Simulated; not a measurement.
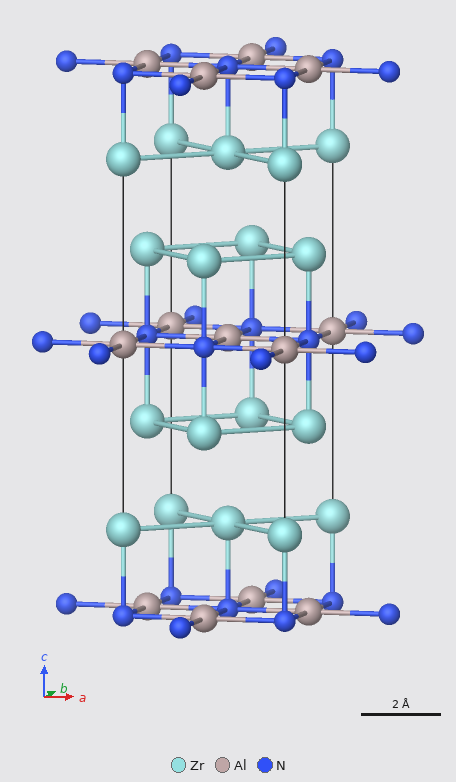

Fig. 1: The structure (ball-and-stick view of the cell 4 times as large as that of the calculation, set on its symmetry axes, seen slightly off an axis; bonded neighbours outside the cell are drawn too).

# Run report: Zr₂AlN, single-point calculation

System: Zr₂AlN (Fmmm, 4 atoms in the cell).
Method: DFT PBE, scalar-relativistic, plane waves, PAW, no spin polarisation.

The structure was made by a generator, so it may or may not be a known phase.

The input
```yaml
crystal:
  lattice:
    - [0.0, 2.1830002818, 6.9127714006]
    - [2.1261506763, 0.0, 6.9127714006]
    - [2.1261506763, 2.1830002818, 0.0]
  atoms:
    - { symbol: Zr, position: [0.158524417, 0.158524417, 0.841475583] }
    - { symbol: Zr, position: [0.841475583, 0.841475583, 0.158524417] }
    - { symbol: Al, position: [0.5, 0.5, 0.5] }
    - { symbol: "N", position: [0.0, 0.0, 0.0] }
basis:
  ecutwfc: 420
kpoints:
  mp_grid: { grid: [6, 6, 6] }
hamiltonian:
  xc: pbe
scf:
  occupations: { method: gaussian, width: 0.1 }
  lower_state_search: "off"
output:
  forces: true
  stress: true
  eigenvalues: true
```

Command:
```bash
dft run input.yaml --threads 1 --pin off --max-ram 2560MiB --backend cpu --events-out ev --progress --plain --runs-dir out
```

What the program printed
```
basis.fft_grid_basis auto: the FFT boxes are laid along the combinations [[1, -1, 0], [0, 1, 0], [0, 0, 1]] of the cell's own vectors, 3.047, 7.232 and 3.047 Å long. The dense box has 24×50×24 points. Along the cell's own vectors, as sized, it would have 50×50×24, 2.08 times as many. basis.fft_grid_basis: typed keeps the cell's own vectors: state it where this run's energies or levels are differenced outside the engine with another run's, or held beside a run that keeps those vectors.
Engine: dft, x86_64-unknown-linux-gnu
Pseudopotentials: kind: paw
Pseudopotential: Zr, paw, valence charge 12, recommended cutoff 420 eV (normal), Zr.paw
Pseudopotential: Al, paw, valence charge 3, recommended cutoff 420 eV (normal), Al.paw
Pseudopotential: N, paw, valence charge 5, recommended cutoff 420 eV (normal), N.paw
Functional definition: PBE
  parameter kappa = 0.804
  parameter beta = 0.06672455060314922
  exchange = pbe_x(kappa = kappa, mu = beta*pi^2/3)
  correlation = pbe_c(beta = beta)
Crystal: 4 atoms, lattice volume = 64.170 Å³
Basis set: ecut = 420 eV, 1239 PW (Γ), FFT grids on a1−a2, a2, a3, exchange–correlation on 48×100×48 points (8 copies of the dense FFT grid, shifted against one another)
Bands: 20, of which v1, the nominal top of the filled ones, is band 16 counted from 1 (15 counted from 0)
Symmetry: 8 space group operations
Space group: Fmmm (ITA 69), of the structure as read, at distance tolerance 4.0e-5 Å
k-points: 46 of 216
Non-local potential: Zr, projectors of the file, l = 0: 3, l = 1: 2, l = 2: 2, l = 3: 2
Non-local potential: Al, projectors of the file, l = 0: 2, l = 1: 2, l = 2: 1
Non-local potential: N, projectors of the file, l = 0: 2, l = 1: 2, l = 2: 1
PAW form: soft (Blöchl's): semilocal exchange-correlation on the pseudo side does not see the compensation charge
PAW one-centre angular grid: Zr, 590 points (default); XC on 64 Gauss nodes
PAW one-centre angular grid: Al, 110 points (default); XC on 64 Gauss nodes
PAW one-centre angular grid: N, 110 points (default); XC on 64 Gauss nodes
Initial density: superposition of atomic densities (neutral atoms: chi_scale 0, normalization atom), corrected by the library's trained network
Initial wavefunctions: pseudopotential atomic-orbital guess
Functional: x = pbe(κ = 0.804, μ = 0.2195149727645171), c = pbe(β = 0.06672455060314922)
SCF iter   1: F=—  HF=-9291.200315 eV  |F-HF|=—  |Δ(HF+E_count)|=         —  Δρ=8.68e-3  dr2=1.31e-1  ethr=1.77e-3  ⟨swp⟩=4.8  Hψ=4074  notcnv=0
preconditioner: auto → Kerker (q_TF=auto, 2.430 Å⁻¹)  [metal: Δε(μ)=0.013 eV  Ē_g=6.362 eV  σ=0.100 eV  W_gap=0.07  n_scr=12 (ndim 8)  ℏωp=18.5 eV  f_vac=0.000  D(μ)=2.82/eV (n_scr^D=22)]
SCF iter   2: F=—  HF=-9291.187824 eV  |F-HF|=—  |Δ(HF+E_count)|=   1.25e-2  Δρ=4.74e-3  dr2=3.34e-2  ethr=4.08e-4  ⟨swp⟩=1.0  Hψ=1288  notcnv=0
SCF iter   3: F=—  HF=-9291.183580 eV  |F-HF|=—  |Δ(HF+E_count)|=   4.24e-3  Δρ=2.08e-3  dr2=5.13e-3  ethr=1.04e-4  ⟨swp⟩=2.0  Hψ=1177  notcnv=0
SCF iter   4: F=—  HF=-9291.182894 eV  |F-HF|=—  |Δ(HF+E_count)|=   6.86e-4  Δρ=5.07e-4  dr2=1.37e-4  ethr=1.60e-5  ⟨swp⟩=2.1  Hψ=1174  notcnv=0
SCF iter   5: F=—  HF=-9291.182868 eV  |F-HF|=—  |Δ(HF+E_count)|=   2.56e-5  Δρ=8.55e-5  dr2=6.51e-6  ethr=4.28e-7  ⟨swp⟩=2.1  Hψ=1339  notcnv=0
SCF iter   6: F=—  HF=-9291.182861 eV  |F-HF|=—  |Δ(HF+E_count)|=   7.81e-6  Δρ=1.48e-5  dr2=1.47e-7  ethr=2.03e-8  ⟨swp⟩=2.4  Hψ=1350  notcnv=0
SCF iter   7: F=-9291.182861 eV  HF=-9291.182861 eV  |F-HF|=5.56e-9  |Δ(HF+E_count)|=   5.62e-9  Δρ=2.76e-6  dr2=8.26e-9  ethr=3.13e-10  ⟨swp⟩=4.2  Hψ=3040  notcnv=0
SCF 1 converged in 7 iterations: F = -9291.182861 eV  dr2 = 8.26e-9
  greatest PAW one-centre occupation: 0.996 electrons in one spin orbital (limit 2), on the Zr atom at site 1 (counted from 0), in its partial waves of l = 0
```

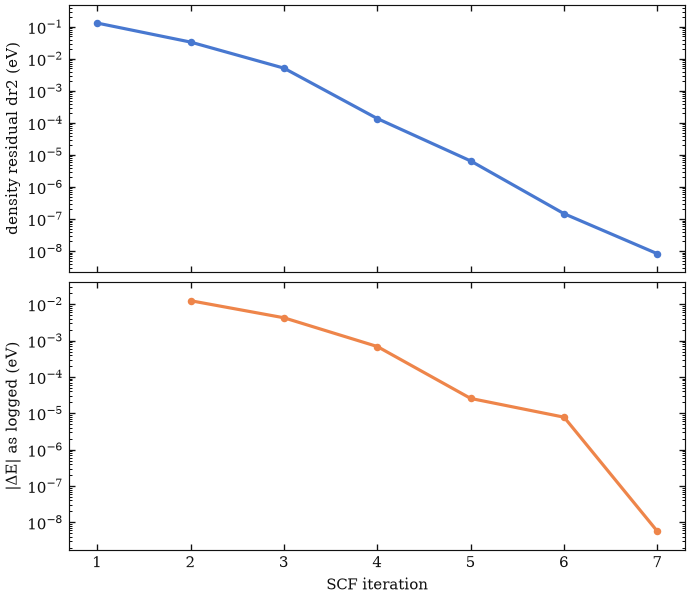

Fig. 2: Convergence of the self-consistent field: density residual dr2 and size of the energy change against the SCF iteration. The residual falls at every step.

```
SCF converged after 7 iterations
Free energy (F): -9291.182861 eV
Harris-Foulkes:  -9291.182861 eV  (|F-HF|=5.56e-9)
Internal energy: -9291.167476 eV  (E = F + TS)
E sigma→0 (E₀):  -9291.175168 eV
Entropy (-TS):   -0.015385 eV (-3.846 meV/atom)
Fermi energy:    13.393287 eV
--- Per-component energies (eV) ---
  E_band       = -159.971361
  E_kinetic    = 823.910767
  E_local      = -1511.891811  (includes V_loc(G=0)·N_el)
  E_nonlocal   = 215.024986
  E_hartree    = 493.042208
  E_xc         = -425.097508
  E_vxc        = -489.961999  (∫ρ·V_xc dr)
  E_paw        = -6502.290294  (= ΣΔE_a)
  E_vpaw       = -183.137771  (= ΣTr[D̂ρ^β])
  E_aug_tail   = 0.000140  (compensation charges beyond the density's cutoff)
  E_ewald      = -2383.865962
  E_smearing   = -0.015385  (= −TS)
  E_closure    = 0.000000  (closes the sum)
  Σ components = -9291.182861   (vs F -9291.182861, Δ=0.00e0)
--- Forces (eV/Å), atoms counted from 1 ---
  atom   1  Zr     0.00000000     0.00000000     0.03950472
  atom   2  Zr     0.00000000     0.00000000    -0.03950472
  atom   3  Al     0.00000000     0.00000000    -0.00000000
  atom   4  N      0.00000000     0.00000000     0.00000000
  max |Σ_I F_I| component: 7.89e-31 eV/Å
--- Stress (GPa, compression-positive) ---
        0.435578       0.000000       0.000000
        0.000000      -0.317039       0.000000
        0.000000       0.000000      -0.429962
  P = ⅓ Tr σ = -0.1038 GPa (-1.038 kbar)
--- Band table (eV; the first three rows and the last of 46) ---
  k-point 0: bands = ["-35.1388", "-35.0785", "-13.5393", "-13.0850", "-12.8191", "-12.7950", "-12.7228", "-12.7109", "-2.9470", "7.6903", "8.6469", "9.4996", "9.7657", "10.1134", "11.8995", "12.4521", "12.6116", "15.6040", "15.7802", "16.2149"]
  k-point 1: bands = ["-35.1135", "-35.0612", "-13.4888", "-13.1344", "-12.9672", "-12.9304", "-12.7824", "-12.7043", "-2.7249", "7.6199", "7.8693", "9.6801", "9.7646", "10.5379", "12.3459", "12.9892", "13.3697", "14.5240", "15.8978", "16.5113"]
  k-point 2: bands = ["-35.0597", "-35.0292", "-13.4654", "-13.4466", "-13.2433", "-13.0686", "-12.7294", "-12.6839", "-2.2078", "5.6014", "8.3501", "9.9935", "10.8596", "11.2399", "12.4959", "13.3159", "13.6808", "14.4484", "15.8681", "16.0468"]
  k-point 45: bands = ["-35.1379", "-35.0794", "-13.4617", "-13.1717", "-12.8210", "-12.7969", "-12.7208", "-12.7089", "-2.8969", "6.9488", "9.2167", "9.4686", "9.7368", "10.2150", "11.7829", "12.7939", "13.8770", "14.2968", "16.4199", "16.5745"]
```

Key numbers

```csv
quantity,value
outcome,converged
space group (tolerance 0.01 Å),Fmmm (69)
electrons treated,32
free energy,−9291.1829 eV
Fermi energy,13.393 eV
gap on the k-point mesh,none (metallic)
pressure,−0.10 GPa
largest force (length of the vector),0.040 eV/Å
hardware,"1 thread of AMD EPYC (Zen 5), 32 GiB of memory available, shared host"
wall time,1.2 s
peak memory,0.4 GiB
```
